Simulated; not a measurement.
**Run report: CH₄Cl₂FIn, geometry relaxation (part 2 of 2)**

The same run, continued: CH₄Cl₂FIn; RKS PBE/def2-SVP. It belongs to a series of runs on one base structure; here: end point B relaxed.

Geometry of the input (Å):
```
In 0.1645  -0.5806  -0.6502
Cl -0.2086  -0.0052  2.9189
Cl 2.2327  0.2934  -1.3835
C  -1.8643  -0.0535  -1.0980
H  -2.4952  -0.9310  -0.8692
H  -2.0960  0.7902  -0.4230
H  -1.9411  0.2457  -2.1582
F  0.5310  -2.0899  0.5174
H  0.0782  -1.1999  2.3789
```

Trajectory as extended XYZ, continued
```
9
Properties=species:S:1:pos:R:3:forces:R:3 step=5 energy=-34015.84853
In    0.0666   -0.4440   -0.2918    0.0531   0.1385  -0.2247
Cl    0.0553    0.0212    2.3658   -0.2020   0.7723   0.4062
Cl    2.1818    0.2759   -1.0594   -0.0063  -0.0210  -0.0027
C    -1.9082   -0.0421   -1.0550   -0.0160   0.0118   0.0050
H    -2.5443   -0.9362   -0.9159    0.0271   0.0165  -0.0029
H    -2.2981    0.8041   -0.4550   -0.0122  -0.0525  -0.0646
H    -1.8456    0.2367   -2.1257    0.0201  -0.0317   0.1101
F     0.4540   -2.1626    0.8596   -0.1806   0.0181   0.1303
H     0.2399   -1.2836    1.9105    0.3168  -0.8520  -0.3569
9
Properties=species:S:1:pos:R:3:forces:R:3 step=6 energy=-34015.99905
In    0.0327   -0.3218   -0.2155   -0.0914   0.4115  -0.1447
Cl    0.2291    0.0438    2.3383   -0.0723   0.9405   0.4468
Cl    2.1951    0.2731   -0.9693   -0.0754  -0.0886  -0.0550
C    -1.9371   -0.0410   -1.0644   -0.0361   0.1056  -0.0043
H    -2.5359   -0.9665   -0.9554    0.0981   0.0328   0.0261
H    -2.4274    0.7981   -0.5193    0.1581  -0.1928  -0.1212
H    -1.8087    0.2140   -2.1359   -0.0537  -0.0089   0.1132
F     0.2909   -2.1452    0.9511    0.1354  -0.3905  -0.0333
H     0.3626   -1.3851    1.8035   -0.0628  -0.8096  -0.2277
9
Properties=species:S:1:pos:R:3:forces:R:3 step=7 energy=-34016.03006
In    0.0121   -0.1523   -0.1205   -0.1562   0.4368  -0.2713
Cl    0.3577    0.1193    2.3262   -0.0758   0.8857   0.3624
Cl    2.2000    0.2473   -0.9403   -0.1013  -0.0718  -0.1106
C    -1.9440   -0.0372   -1.0716   -0.1568   0.2626   0.1787
H    -2.4833   -1.0036   -0.9681    0.1685   0.1356   0.0647
H    -2.5234    0.7831   -0.5652    0.3188  -0.4181  -0.2602
H    -1.7935    0.1983   -2.1458   -0.0146   0.0081   0.1521
F     0.2035   -2.1501    1.0166   -0.4449  -2.5102  -2.4459
H     0.3721   -1.5355    1.7016    0.4623   1.2713   2.3301
9
Properties=species:S:1:pos:R:3:forces:R:3 step=8 energy=-34016.14038
In    0.0567   -0.1882   -0.1667   -0.0740   0.2025   0.0883
Cl    0.1731    0.1476    2.3596   -0.0934  -0.1192  -0.1879
Cl    2.2133    0.2146   -1.0497   -0.0720  -0.0184   0.0063
C    -1.9216   -0.0237   -1.0386   -0.1252   0.1414   0.0487
H    -2.4585   -0.9863   -0.9076    0.1046   0.0992   0.0178
H    -2.4860    0.8024   -0.5376    0.2892  -0.3005  -0.1394
H    -1.7894    0.1969   -2.1167   -0.0553  -0.0059   0.0828
F     0.3605   -2.1734    0.9090   -0.3037   0.6675   1.0029
H     0.2533   -1.5204    1.7813    0.3300  -0.6665  -0.9195
9
Properties=species:S:1:pos:R:3:forces:R:3 step=9 energy=-34016.21836
In    0.0401   -0.0069   -0.0841   -0.1196  -0.3514  -0.3169
Cl    0.2008    0.1545    2.3620    0.0007   0.2846   0.2842
Cl    2.1743    0.1613   -1.0896   -0.0139   0.0819   0.0433
C    -1.9076   -0.0152   -1.0395   -0.0495   0.2077   0.1268
H    -2.3652   -1.0143   -0.8895    0.0851   0.0897   0.0382
H    -2.5340    0.7764   -0.5682    0.1335  -0.2112  -0.1297
H    -1.7673    0.1866   -2.1188   -0.0158   0.0077   0.0583
F     0.2817   -2.1905    0.9194   -0.0976   0.5501   0.5078
H     0.2784   -1.5825    1.7412    0.0771  -0.6591  -0.6120
9
Properties=species:S:1:pos:R:3:forces:R:3 step=10 energy=-34016.20640 accepted=F
In    0.0228   -0.0499   -0.0719   -0.1722   0.1360  -0.1711
Cl    0.3030    0.2615    2.3595    0.0407  -0.1967  -0.1273
Cl    2.1777    0.2361   -1.0145   -0.0369  -0.0485  -0.0115
C    -1.9112   -0.0231   -1.0514   -0.0495   0.0990   0.1419
H    -2.3619   -1.0256   -0.9066    0.0205   0.0888   0.0057
H    -2.5467    0.7614   -0.5800    0.1717  -0.2032  -0.1086
H    -1.7672    0.1828   -2.1294    0.0067   0.0083   0.0668
F     0.0895   -2.2254    0.9267    0.5585   0.7140   0.7277
H     0.3952   -1.6484    1.7007   -0.5397  -0.5976  -0.5234
9
Properties=species:S:1:pos:R:3:forces:R:3 step=11 energy=-34016.26205
In    0.0421   -0.0801   -0.1208   -0.0188   0.0829   0.0646
Cl    0.1905    0.2418    2.3194    0.0016   0.0014   0.0191
Cl    2.1819    0.2254   -1.0789   -0.0113  -0.0340   0.0051
C    -1.9053   -0.0071   -1.0409   -0.0440  -0.0916  -0.0664
H    -2.3798   -0.9976   -0.8957    0.0090   0.0534  -0.0238
H    -2.5152    0.7801   -0.5574    0.0861  -0.0251   0.0323
H    -1.7818    0.2080   -2.1191   -0.0131  -0.0223   0.0311
F     0.2733   -2.2286    0.9597   -0.0358  -0.0225  -0.1057
H     0.2955   -1.6723    1.7666    0.0264   0.0579   0.0436
9
Properties=species:S:1:pos:R:3:forces:R:3 step=12 energy=-34016.26638
In    0.0321   -0.0511   -0.1013   -0.0194  -0.0111  -0.0078
Cl    0.2095    0.2409    2.3397   -0.0046   0.0013  -0.0044
Cl    2.1724    0.2043   -1.0718    0.0064   0.0003   0.0022
C    -1.9067   -0.0123   -1.0459    0.0234  -0.0123   0.0332
H    -2.3721   -1.0048   -0.8995   -0.0013   0.0022  -0.0032
H    -2.5168    0.7715   -0.5595    0.0128  -0.0087  -0.0039
H    -1.7777    0.2020   -2.1221   -0.0041   0.0010  -0.0016
F     0.2558   -2.2165    0.9412   -0.0217   0.0413  -0.0155
H     0.3048   -1.6647    1.7522    0.0084  -0.0140   0.0010
9
Properties=species:S:1:pos:R:3:forces:R:3 step=13 energy=-34016.26707
In    0.0379   -0.0460   -0.1054   -0.0032  -0.0031  -0.0126
Cl    0.2079    0.2432    2.3360    0.0025  -0.0007   0.0047
Cl    2.1826    0.2071   -1.0678   -0.0041  -0.0002   0.0046
C    -1.9029   -0.0162   -1.0408    0.0150  -0.0055   0.0057
H    -2.3650   -1.0093   -0.8889    0.0019  -0.0024  -0.0006
H    -2.5123    0.7670   -0.5537    0.0019   0.0020  -0.0005
H    -1.7808    0.1951   -2.1184   -0.0084   0.0014  -0.0010
F     0.2390   -2.2087    0.9285   -0.0049   0.0179  -0.0002
H     0.2950   -1.6628    1.7433   -0.0007  -0.0094  -0.0001
```

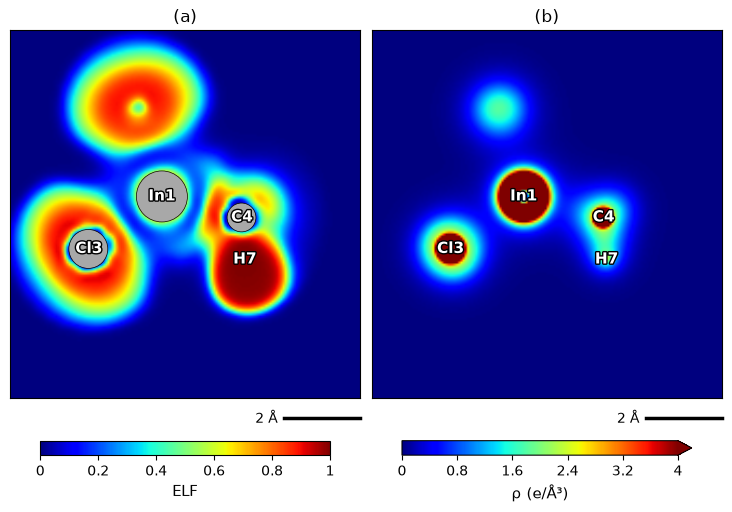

Figure 1. (a) ELF; (b) total electron density on the plane of atoms Cl3, In1 and C4. Grey discs, where drawn, cover atomic cores. C–In (2.15 Å): ρ is about 0.64 e/Å³ halfway; the ELF peaks at about 0.90 in the valence shell of C, 0.7 Å from its nucleus, and drops to about 0.20 between the two atoms. In–Cl (2.36 Å): ρ is about 0.5 e/Å³ halfway; the ELF peaks at about 0.80 in the valence shell of Cl, 0.8 Å from its nucleus, and drops to about 0.15 between the two atoms. C–H (1.10 Å): ρ is about 1.9 e/Å³ halfway; the ELF climbs to about 1 towards the hydrogen, as it does in any bond to H; a covalent bond by its length.

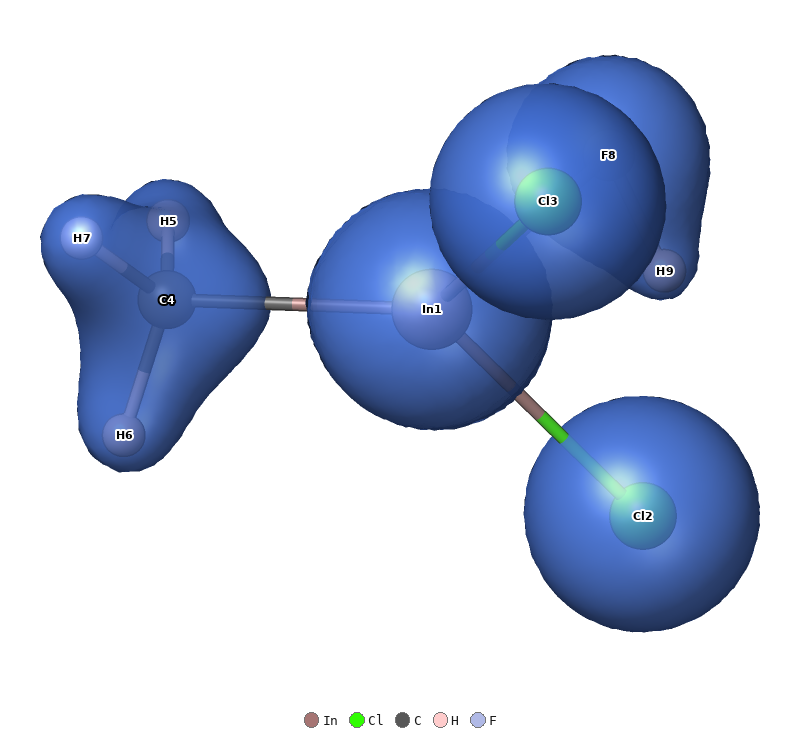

Figure 2. Isosurface of the electron density at 0.8 e/Å³ (blue), seen from the side. At this value the surface falls into five separate pieces. It is pinched off along the C–In (2.15 Å), In–Cl (2.36 Å) and In–F (2.41 Å) contacts. On the grid the lowest density along these lines, outside the cores, is 0.63 e/Å³ (C–In, 2.15 Å), 0.49 e/Å³ (In–Cl, 2.36 Å), 0.25 e/Å³ (In–F, 2.41 Å) and 1.9 e/Å³ (F–H, 0.98 Å).

Key numbers

- outcome: converged
- total energy: −34016.2671 eV
- mean-field energy: −34016.2671 eV
- largest force (length of the vector) at the end: 0.019 eV/Å
- hardware: 4 threads of Arm Neoverse V1, 24 GiB of memory available, shared host
- wall time: 18 s (CPU time 65 s)
- peak memory: 0.17 GiB
